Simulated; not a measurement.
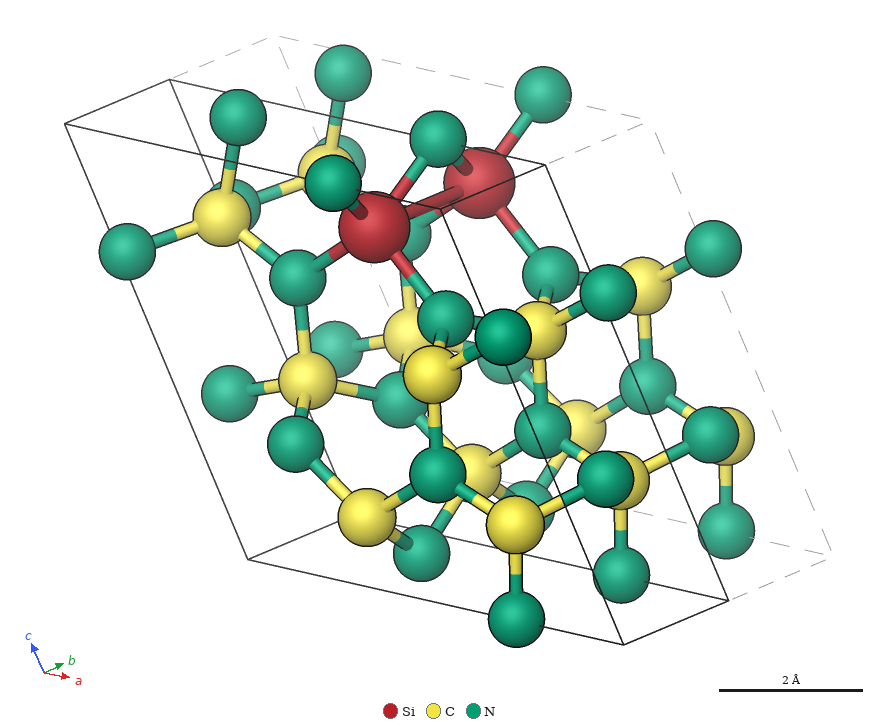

The image is a ball-and-stick drawing of a crystal, viewed from a general direction. Shown are 1×2×1 repeats of the conventional unit cell, one of them outlined in solid lines.

SiC₅N₈, space group Pm (No. 6), a = 6.55 Å, b = 2.49 Å, c = 6.65 Å, α = 90.00°, β = 118.76°, γ = 90.00°.

The calculation: unnamed code, DFT, r2SCAN, plane waves, PAW, with an energy cutoff of 500 eV, k-points about 0.32 Å⁻¹ apart, no spin polarisation.

Is it conducting or gapped at this level?

An insulator at this level, with a gap of 3.32 eV, indirect; the smallest direct gap is 3.45 eV.

What is the electronic dielectric constant?

ε∞ averages 4.9.

Provenance: a structure type filled with these elements by a generator (whether the compound takes this form wasn't checked). Earlier steps of the study may have refined or changed the cell and positions. It went into a calculation with the program.

Time and hardware: the run behind this (14 atoms in its input) needed 58 s of wall time on one NVIDIA H100 GPU, with 2 threads of AMD EPYC 7R13 (Zen 3). The host was shared with other jobs. The program was a development build.
